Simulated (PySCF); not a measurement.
**C5H12NPS (SMILES CNP1CCSCC1): density, localisation and related maps**

The calculation's input:

```
{"job": {"kind": "nmr", "xc": "PBE0", "basis": "pcSseg-1"}, "charge": 0, "multiplicity": 1}
C      2.956344     0.057251     0.441223
N      1.768492     0.598044    -0.207107
P      0.288906     0.501450     0.678883
C     -0.115803    -1.270550     0.245556
C     -1.595850    -1.552250     0.428113
S     -2.614804    -0.745821    -0.846033
C     -2.218176     0.988836    -0.465430
C     -0.743924     1.293533    -0.653646
H      2.764980    -0.980429     0.709925
H      3.256407     0.599363     1.344132
H      3.782495     0.082808    -0.270519
H      1.935051     1.572019    -0.454166
H      0.197960    -1.463582    -0.784069
H      0.451179    -1.926056     0.914411
H     -1.948600    -1.209122     1.403483
H     -1.811850    -2.616495     0.327418
H     -2.537708     1.188771     0.559653
H     -2.832881     1.575164    -1.149207
H     -0.592368     2.377051    -0.597213
H     -0.394997     0.940695    -1.628444
```

Run with:

```sh
OMP_NUM_THREADS=1 python probes_run.py task.json out
```

Geometry: GFN2-xTB.

Theory: PySCF, PBE0/pcSseg-1, SCF density, gas phase, non-relativistic.

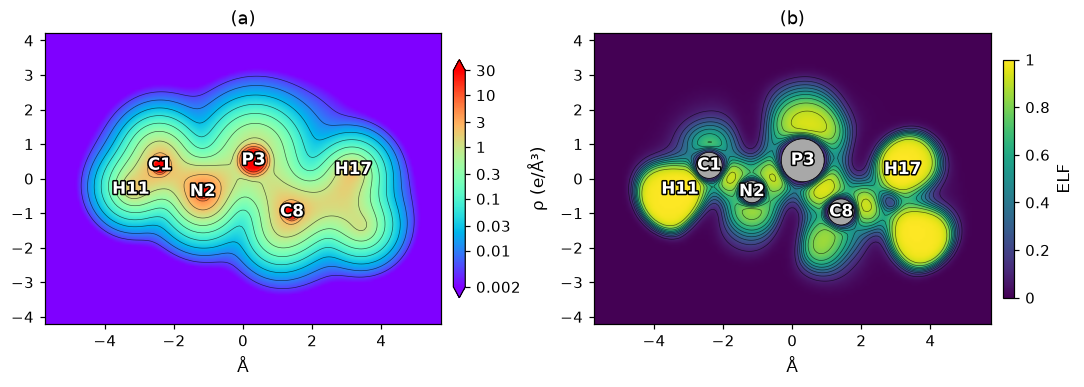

Figure 1. (a) electron density; (b) ELF on the plane of atoms N2, P3 and C8. Grey discs cover the atomic cores in the ELF map.

### Describe what can be read from this map.

- Atoms in the plane: C, N, P and H.
- C–N (1.46 Å): ρ is about 1.9 e/Å³ halfway; the ELF peaks at about 0.90 between the atoms, as expected for localised, covalent bonding.
- P–N (1.73 Å): the density is about 1.3 e/Å³ at the midpoint; the ELF peaks at about 0.90 between the atoms, as expected for a polar covalent bond.
- C–P (1.86 Å): the density is about 1.1 e/Å³ at the midpoint; the ELF peaks at about 0.95 between the atoms (a covalent bond).
- C–H (1.09 Å): ρ is about 2 e/Å³ halfway; the ELF climbs to about 1 towards the hydrogen, as it does in any bond to H; a covalent bond by its length.
- The ELF also peaks beside P3, away from the bonds: lone-pair regions.

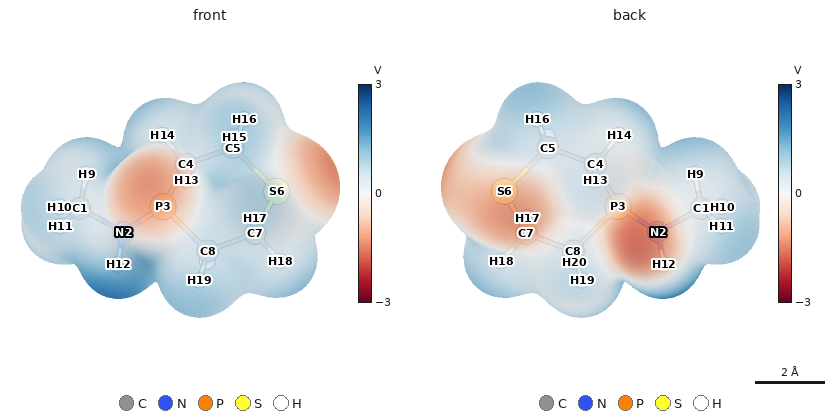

Figure 2. The electrostatic potential painted on the density surface at 0.004 e/bohr³, seen from the front and from behind; red is negative and blue positive.

### Describe the electrostatic potential map.

The most negative region (about −1.7 V, or −39 kcal/mol for a unit charge) lies over N2, the most positive (about +2.1 V, or +48 kcal/mol for a unit charge) over H12. N2 is a likely acceptor of a hydrogen bond.

The PBE0/pcSseg-1 NMR shielding run behind this (20 atoms in its input) needed 47 s of wall time on one thread of Arm Neoverse V1, with a peak memory of 0.93 GiB. The host was shared, so the time is rough.
